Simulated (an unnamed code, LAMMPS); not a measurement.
# Relaxing amorphous SiO2 (96 atoms), part 3 of 4

How does amorphous SiO2 (96 atoms) relax, and what do bonds, charges and levels look like afterwards?

unnamed code; Kohn-Sham DFT, PBE, PAW (set soft_2), plane waves.

The cell: 32 Si and 64 O. The quench rate of 50 K/ps far exceeds what a furnace or splat quench reaches. The network of bonds at the start is that of the classical potential that made the cell. Only the Γ point is sampled in the main run, in a cell whose shortest periodic width is 11 Å.

So far. Step 4 (Cell and atoms relaxed): The relaxation changed the energy by -43.3 meV/atom, and atoms moved by 0.20 Å r.m.s., 0.49 Å at most.

## Step 6: Single point at the relaxed geometry

One more single point at the end of the walk gives the fuller output and checks the residual forces.

Input file input.yaml:

```yaml
crystal:
  lattice:
    - [11.17454, -0.01017, -0.16735]
    - [-0.01017, 10.88021, -0.08017]
    - [-0.16735, -0.08017, 11.50792]
  atoms:
    - { symbol: Si, position: [0.32749, 0.24069, 0.60438] }
    - { symbol: Si, position: [0.01758, 0.14936, 0.0589] }
    - { symbol: Si, position: [0.35505, 0.06402, 0.81266] }
    - { symbol: Si, position: [0.93758, 0.01013, 0.45748] }
    - { symbol: Si, position: [0.77028, 0.24006, 0.48235] }
    - { symbol: Si, position: [0.63131, 0.54431, 0.30966] }
    - { symbol: Si, position: [0.07303, 0.78127, 0.04418] }
    - { symbol: Si, position: [0.38279, 0.83262, 0.44415] }
    - { symbol: Si, position: [0.64047, 0.37946, 0.0881] }
    - { symbol: Si, position: [0.91111, 0.95347, 0.20249] }
    - { symbol: Si, position: [0.42987, 0.20944, 0.02634] }
    - { symbol: Si, position: [0.94164, 0.84919, 0.68498] }
    - { symbol: Si, position: [0.47285, 0.56972, 0.72812] }
    - { symbol: Si, position: [0.24445, 0.16054, 0.20118] }
    - { symbol: Si, position: [0.698, 0.8584, 0.06343] }
    - { symbol: Si, position: [0.89157, 0.47521, 0.36983] }
    - { symbol: Si, position: [0.70129, 0.46908, 0.8442] }
    - { symbol: Si, position: [0.09326, 0.35373, 0.72617] }
    - { symbol: Si, position: [0.21029, 0.04575, 0.43337] }
    - { symbol: Si, position: [0.29538, 0.39936, 0.31188] }
    - { symbol: Si, position: [0.90628, 0.39427, 0.12384] }
    - { symbol: Si, position: [0.29327, 0.43956, 0.90467] }
    - { symbol: Si, position: [0.51925, 0.34356, 0.44288] }
    - { symbol: Si, position: [0.10381, 0.97973, 0.87543] }
    - { symbol: Si, position: [0.49471, 0.77742, 0.2197] }
    - { symbol: Si, position: [0.0345, 0.59158, 0.58599] }
    - { symbol: Si, position: [0.85648, 0.63691, 0.97476] }
    - { symbol: Si, position: [0.49428, 0.85443, 0.70014] }
    - { symbol: Si, position: [0.29426, 0.58549, 0.51103] }
    - { symbol: Si, position: [0.73338, 0.96071, 0.81008] }
    - { symbol: Si, position: [0.27764, 0.61445, 0.12273] }
    - { symbol: Si, position: [0.83554, 0.23275, 0.7501] }
    - { symbol: O, position: [0.26291, 0.91264, 0.47057] }
    - { symbol: O, position: [0.57866, 0.48145, 0.42752] }
    - { symbol: O, position: [0.33643, 0.69139, 0.42283] }
    - { symbol: O, position: [0.17565, 0.62919, 0.5786] }
    - { symbol: O, position: [0.56431, 0.25548, 0.06061] }
    - { symbol: O, position: [0.9956, 0.85925, 0.13468] }
    - { symbol: O, position: [0.79235, 0.098, 0.79645] }
    - { symbol: O, position: [0.44593, 0.87056, 0.32248] }
    - { symbol: O, position: [0.96165, 0.42537, 0.25477] }
    - { symbol: O, position: [0.02447, 0.47063, 0.66706] }
    - { symbol: O, position: [0.40712, 0.56464, 0.60035] }
    - { symbol: O, position: [0.7731, 0.33407, 0.13007] }
    - { symbol: O, position: [0.05403, 0.9146, 0.75519] }
    - { symbol: O, position: [0.84524, 0.35684, 0.43879] }
    - { symbol: O, position: [0.77417, 0.24538, 0.6222] }
    - { symbol: O, position: [0.69675, 0.93854, 0.94454] }
    - { symbol: O, position: [0.7582, 0.72376, 0.03869] }
    - { symbol: O, position: [0.97734, 0.55946, 0.45616] }
    - { symbol: O, position: [0.42515, 0.3318, 0.33178] }
    - { symbol: O, position: [0.94333, 0.0944, 0.16671] }
    - { symbol: O, position: [0.62973, 0.24472, 0.43687] }
    - { symbol: O, position: [0.96724, 0.70761, 0.64609] }
    - { symbol: O, position: [0.82895, 0.85532, 0.77143] }
    - { symbol: O, position: [0.38545, 0.92744, 0.76269] }
    - { symbol: O, position: [0.89652, 0.52347, 0.05717] }
    - { symbol: O, position: [0.15195, 0.87349, 0.96555] }
    - { symbol: O, position: [0.47278, 0.84513, 0.5587] }
    - { symbol: O, position: [0.56549, 0.84576, 0.11692] }
    - { symbol: O, position: [0.61485, 0.93679, 0.72591] }
    - { symbol: O, position: [0.27634, 0.55306, 0.99419] }
    - { symbol: O, position: [0.93248, 0.92668, 0.33965] }
    - { symbol: O, position: [0.29091, 0.50612, 0.21652] }
    - { symbol: O, position: [0.49874, 0.7163, 0.75667] }
    - { symbol: O, position: [0.00136, 0.06532, 0.93927] }
    - { symbol: O, position: [0.58065, 0.68191, 0.2914] }
    - { symbol: O, position: [0.22291, 0.05148, 0.29284] }
    - { symbol: O, position: [0.07321, 0.06613, 0.47396] }
    - { symbol: O, position: [0.98461, 0.2951, 0.04991] }
    - { symbol: O, position: [0.77237, 0.93057, 0.1665] }
    - { symbol: O, position: [0.98343, 0.25371, 0.74798] }
    - { symbol: O, position: [0.2068, 0.28949, 0.26583] }
    - { symbol: O, position: [0.44196, 0.3226, 0.56082] }
    - { symbol: O, position: [0.35122, 0.32272, 0.97252] }
    - { symbol: O, position: [0.43494, 0.09823, 0.92977] }
    - { symbol: O, position: [0.21347, 0.06846, 0.84078] }
    - { symbol: O, position: [0.16336, 0.39692, 0.84726] }
    [... 12 atom lines left out ...]
    - { symbol: O, position: [0.37735, 0.16012, 0.14804] }
    - { symbol: O, position: [0.77641, 0.55615, 0.32529] }
    - { symbol: O, position: [0.90801, 0.92794, 0.56913] }
    - { symbol: O, position: [0.20118, 0.30661, 0.64136] }
    - { symbol: O, position: [0.58982, 0.46389, 0.19383] }
    - { symbol: O, position: [0.15947, 0.13861, 0.08717] }
kpoints:
  mp_grid: { grid: [1, 1, 1] }
hamiltonian:
  xc: pbe
scf:
  occupations: { method: fermi_dirac, width: 0.025 }
output:
  forces: true
  stress: true
  populations: true
  dos:
    method: { smearing: { sigma: 0.08 } }
    de: 0.05
    projected: { site_lists: { O: [O], Si: [Si] } }
  eigenvalues: true
  write_density: true
  write_potential: true
  volumetric_format: npy
```

Run with:

```
> dft run input.yaml --threads 4 --pin off --max-ram 8192MiB --backend cpu --events-out ev --progress --plain --runs-dir out
```

Numbers of over 12 decimals in the logs are rounded to 6 here.

The log of the run:

```text
[...]
Crystal: 96 atoms, lattice volume = 1398.770 Å³
Basis set: ecut = 420 eV, 27363 PW (Γ), exchange–correlation on 150×150×160 points (8 copies of the dense FFT grid, shifted against one another)
Bands: 352, of which v1, the nominal top of the filled ones, is band 256 counted from 1 (255 counted from 0)
Symmetry: 1 space group operations
[...]
k-points: 1
[...]
SCF iter   1: F=—  HF=-56766.546800 eV  |F-HF|=—  |Δ(HF+E_count)|=         —  Δρ=1.77e-3  dr2=4.55e-2  ethr=1.77e-3  ⟨swp⟩=6.0  Hψ=1683  notcnv=0  defer=53
[...]
SCF iter   9: F=-56766.555759 eV  HF=-56766.555759 eV  |F-HF|=4.32e-9  |Δ(HF+E_count)|=   5.27e-8  Δρ=7.00e-7  dr2=7.35e-9  ethr=1.95e-11  ⟨swp⟩=9.0  Hψ=2002  notcnv=0
SCF 1 converged in 9 iterations: F = -56766.555759 eV  dr2 = 7.35e-9
[...]
WARN: The input density's exchange-correlation potential varies sharply where the density is thin. Do not read a vacuum level from v_tot or v_xc, or from such a field of the output density. On a cell that repeats whose density bears no net charge and no dipole along the vacuum's axis use v_es (v_loc + v_h of the components); [...]
SCF converged after 9 iterations
Free energy (F): -56766.555759 eV
[...]
Internal energy: -56766.555759 eV  (E = F + TS)
E sigma→0 (E₀):  -56766.555759 eV
Fermi energy:    3.931449 eV
[...]
--- Forces (eV/Å), atoms counted from 1 ---
  atom   1  Si    -0.00122038     0.00182069    -0.00269727
  atom   2  Si    -0.00612927     0.00023961     0.00060775
  atom   3  Si     0.00290070     0.00174033     0.00433785
  atom   4  Si     0.00002377    -0.00143245     0.00667556
  atom   5  Si     0.00343332     0.00445809    -0.00015588
  atom   6  Si     0.00398653    -0.00784350     0.00142031
  atom   7  Si     0.00463514     0.00386588    -0.00419405
  atom   8  Si    -0.00380089    -0.00622564    -0.00685484
  atom   9  Si     0.00448646     0.00364968     0.00258655
  atom  10  Si     0.00580700    -0.00281576     0.00161534
  atom  11  Si    -0.00241573    -0.00330094     0.00213488
  atom  12  Si    -0.00033855     0.00495028     0.00146371
  atom  13  Si    -0.00871271    -0.00486607    -0.00011767
  atom  14  Si     0.01384711     0.00392302     0.00392158
[...]
atom  95  O     -0.00016921     0.00181089    -0.00013911
  atom  96  O     -0.00400989    -0.00414761    -0.00674950
  max |Σ_I F_I| component: 4.36e-5 eV/Å
--- Stress (GPa, compression-positive) ---
        0.010985      -0.002921       0.005505
       -0.002922       0.019360       0.002981
        0.005508       0.002979      -0.002189
  P = ⅓ Tr σ = 0.0094 GPa (0.094 kbar)
--- Band table (eV) ---
[...]
--- Löwdin populations: 96 sites ---
  site symbol       q [e]
     0     Si      2.2221
     1     Si      2.2201
     2     Si      2.2091
[...]
95      O      6.7941
  spilling = 0.013674 (of n_electrons = 512.000000)
```

The job ended after 24 s (4 threads of Arm Neoverse V2, shared host; peak memory 1.5 GiB; 92 s of CPU time).

The program notes that the exchange-correlation potential is rough where the density is thin.

Read from the output:

| Property | Result |
| --- | --- |
| free energy | -56766.5558 eV |
| free energy per atom | -591.3183 eV/atom |
| SCF cycles | 9 |
| pressure | 0.009386 GPa |
| r.m.s. force component | 0.00332 eV/Å |
| longest force | 0.01492 eV/Å |
| Fermi energy | 3.931 eV |
| gap (highest filled to lowest empty level) | 5.521 eV |
| spilling of the projection | 0.01367 |

Löwdin charges by element (they lack the spilled electrons, 0.073 e an atom on average):

```csv
element,coordination,atoms,mean charge (e),spread,least,most
O,all,64,-0.786,0.008,-0.804,-0.772
Si,all,32,1.79,0.0101,1.77,1.81
```

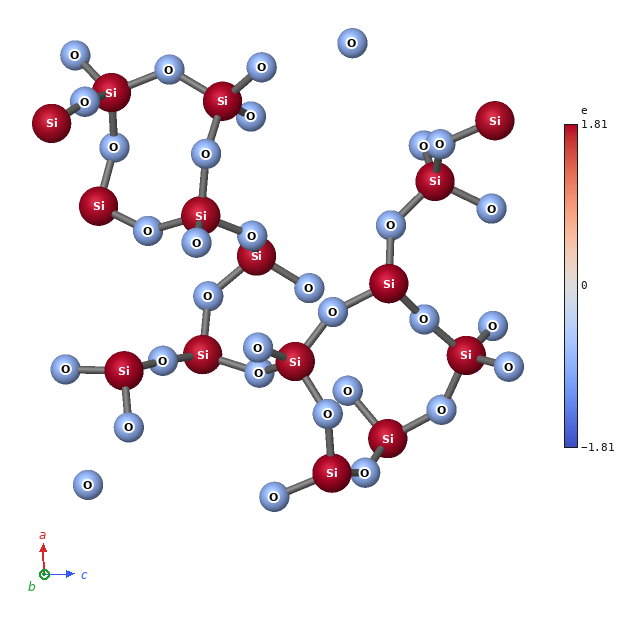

Atoms coloured by Löwdin charge. Drawn is a slice 4 Å thick, seen along the normal of the ac plane. Bonds to atoms that aren't drawn are left out.

States in the cell by windows of 1 eV, zero at the Fermi level; the larger projections on atomic orbitals stand beside the total:

```csv
from (eV),to (eV),total,O p,Si p,Si s
-14,-12,0.0,0.0,0.0,0.0
-12,-11,15.0,9.9,0.5,4.0
-11,-10,15.9,10.7,1.0,3.3
-10,-9,20.9,14.8,2.3,2.7
-9,-8,31.4,23.8,6.1,0.8
-8,-7,44.8,35.1,8.8,0.2
-7,-6,11.4,9.0,1.4,0.0
-6,-5,60.8,52.5,4.6,0.2
-5,-4,86.1,79.8,3.0,0.1
-4,-3,77.8,74.5,1.4,0.1
-3,-2,20.0,19.6,0.1,0.0
-2,2,0.0,0.0,0.0,0.0
2,3,2.0,0.1,0.0,1.1
3,4,0.0,0.0,0.0,0.0
4,5,12.6,1.1,3.5,4.1
```

Between -22 and -14 eV lie 128 more states.

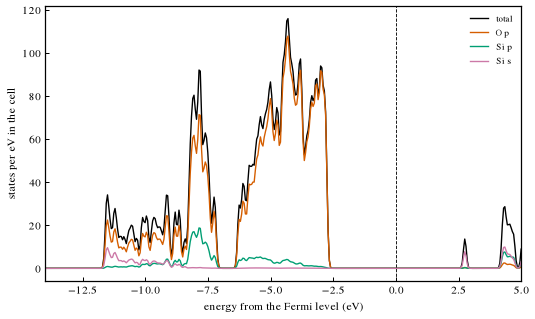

Total and projected density of states, with the broadening of the input.

The levels nearest the highest filled one (over half full), pooled over k-points and spins:

```
level less the highest filled one (eV)  occupation
                               -0.0992           2
                                -0.073           2
                               -0.0596           2
                               -0.0519           2
                               -0.0133           2
                                     0           2
                                  5.52           0
                                  7.03           0
                                  7.09           0
                                  7.15           0
                                  7.26           0
                                  7.35           0
```

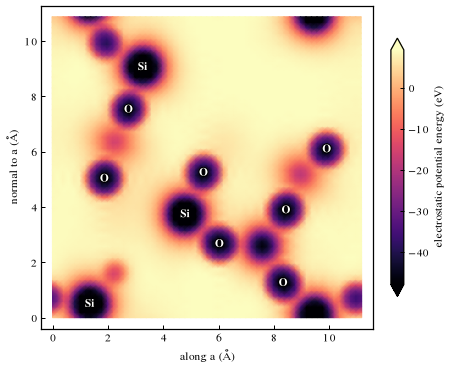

Electrostatic potential energy in the ab plane at fractional z = 0.439, with atoms of Si and O within 0.2 Å of it. With pseudopotentials it is smooth inside the atoms' cores, unlike the true potential. The map starts off the cell's origin, so that atoms lie inside it.

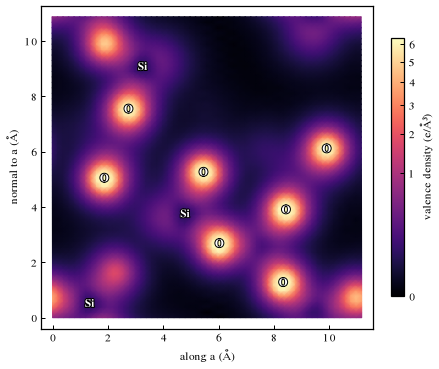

Valence density in the ab plane at fractional z = 0.439, with atoms of Si and O within 0.2 Å of it. It is the smooth field of the valence electrons, not physical close to the nuclei. The map starts off the cell's origin, so that atoms lie inside it. The colour scale is stretched toward low values.

Mean Löwdin charges: O -0.79, Si +1.79 e (they miss 1.4 % of the electrons, so they add up to more than the cell's charge). The largest share in the top eV of filled states is O p (98 % of the projected weight), and in the lowest eV of empty states Si s (67 % of the projected weight).

Local excerpt of 13 atoms (numbers count through the whole input) about O92, picked at random; x, y, z are measured from there.

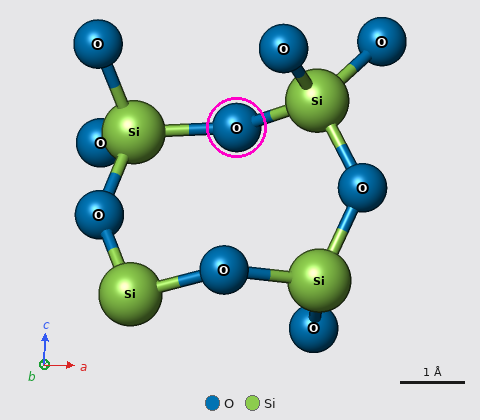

The atoms of the table, within 3.6 Å (arrows a, b, c point along x, y, z); some may hide others; the central atom is ringed.

| atom | x | y | z | distance (Å) | bonds | Löwdin charge (e) |
| --- | --- | --- | --- | --- | --- | --- |
| O92 | 0.00 | 0.00 | 0.00 | 0.00 | 2 | -0.79 |
| Si6 | -1.62 | -0.13 | -0.15 | 1.63 | 4 | 1.78 |
| Si16 | 1.28 | -0.89 | 0.50 | 1.63 | 4 | 1.80 |
| O67 | -2.18 | 1.37 | -0.37 | 2.61 | 2 | -0.79 |
| O46 | 0.75 | -2.18 | 1.31 | 2.65 | 2 | -0.80 |
| O41 | 2.08 | -1.42 | -0.83 | 2.65 | 2 | -0.78 |
| O34 | -2.23 | -0.82 | 1.22 | 2.67 | 2 | -0.78 |
| O50 | 2.22 | 0.02 | 1.47 | 2.67 | 2 | -0.78 |
| O95 | -2.06 | -0.99 | -1.47 | 2.72 | 2 | -0.79 |
| Si21 | 1.49 | -1.75 | -2.33 | 3.27 | 4 | 1.78 |
| O44 | 0.00 | -2.40 | -2.23 | 3.28 | 2 | -0.79 |
| O57 | 1.39 | -0.34 | -3.10 | 3.42 | 2 | -0.80 |
| Si9 | -1.48 | -1.90 | -2.69 | 3.61 | 4 | 1.78 |

The column of bonds counts only the pairs O-Si within 2.08 Å; other neighbours, such as metal atoms beside each other in a compound, aren't counted, and periodic images can show an atom twice.

## Step 7: K-mesh 2×2×2

Large cells are often run on few k-points; this run checks whether the reference had enough.

input.yaml, as its differences from that of step 6:

```diff
@@ -8,3 +8,3 @@
 kpoints:
-  mp_grid: { grid: [1, 1, 1] }
+  mp_grid: { grid: [2, 2, 2] }
 hamiltonian:
@@ -22,4 +22 @@
   eigenvalues: true
-  write_density: true
-  write_potential: true
-  volumetric_format: npy
```

The log of the run:

```text
[...]
Crystal: 96 atoms, lattice volume = 1398.770 Å³
Basis set: ecut = 420 eV, 27363 PW (Γ), exchange–correlation on 150×150×160 points (8 copies of the dense FFT grid, shifted against one another)
Bands: 352, of which v1, the nominal top of the filled ones, is band 256 counted from 1 (255 counted from 0)
Symmetry: 1 space group operations
[...]
k-points: 8
[...]
SCF iter   1: F=—  HF=-56766.579211 eV  |F-HF|=—  |Δ(HF+E_count)|=         —  Δρ=1.78e-3  dr2=4.59e-2  ethr=1.77e-3  ⟨swp⟩=6.0  Hψ=13071  notcnv=0  defer=543
[...]
SCF iter   8: F=—  HF=-56766.585286 eV  |F-HF|=—  |Δ(HF+E_count)|=   1.35e-7  Δρ=3.56e-6  dr2=1.39e-7  ethr=1.95e-11  ⟨swp⟩=14.9  Hψ=17340  notcnv=0
SCF iter   9: F=-56766.585286 eV  HF=-56766.585286 eV  |F-HF|=3.80e-9  |Δ(HF+E_count)|=   4.95e-8  Δρ=6.74e-7  dr2=6.85e-9  ethr=1.95e-11  ⟨swp⟩=4.1  Hψ=8458  notcnv=0
SCF 1 converged in 9 iterations: F = -56766.585286 eV  dr2 = 6.85e-9
[...]
SCF converged after 9 iterations
Free energy (F): -56766.585286 eV
[...]
Internal energy: -56766.585286 eV  (E = F + TS)
E sigma→0 (E₀):  -56766.585286 eV
Fermi energy:    3.967928 eV
[...]
Σ components = -56766.585286   (vs F -56766.585286, Δ=0.00e0)
--- Forces (eV/Å), atoms counted from 1 ---
  atom   1  Si    -0.00265748     0.00518393    -0.00363010
  atom   2  Si    -0.00532986    -0.00030534     0.00071694
  atom   3  Si     0.00076932     0.00182287     0.00567741
  atom   4  Si     0.00145842     0.00036038     0.00702924
[...]
atom  96  O     -0.00436115    -0.00554372    -0.00763063
  max |Σ_I F_I| component: 4.31e-5 eV/Å
--- Stress (GPa, compression-positive) ---
        0.013082      -0.002524       0.005361
       -0.002525       0.023639       0.004158
        0.005364       0.004156       0.002218
  P = ⅓ Tr σ = 0.0130 GPa (0.130 kbar)
--- Band table (eV; the first three rows and the last of 8) ---
[...]
--- Löwdin populations: 96 sites ---
  site symbol       q [e]
     0     Si      2.2220
     1     Si      2.2201
     2     Si      2.2088
[...]
95      O      6.7940
  spilling = 0.013675 (of n_electrons = 512.000000)
```

Run time: 3.5 min. Hardware: 4 threads; peak memory 6.1 GiB; 14 min of CPU time.

The program notes that it cut back its work space to fit the memory limit.

Geometry and reference: those of the single point at the relaxed geometry.

Forces differ from those of the single point at the relaxed geometry by 1.8 meV/Å r.m.s.; the energy by -0.31 meV/atom and the gap by -0.055 eV. It took 3.5 min and 9 cycles; the reference's time can't be set against it, since the two runs asked for unlike analyses.

[end of part 3 of 4]

[Logs are printed without paths, hosts, clocks, repeated set-up lines and the standing remarks that a program may print on its own settings, such as how far it seeks lower states.]

[Hosts, paths, dates, database ids (printed as entryN), source tags and the programs' standing remarks are cut or masked in the printed files.]
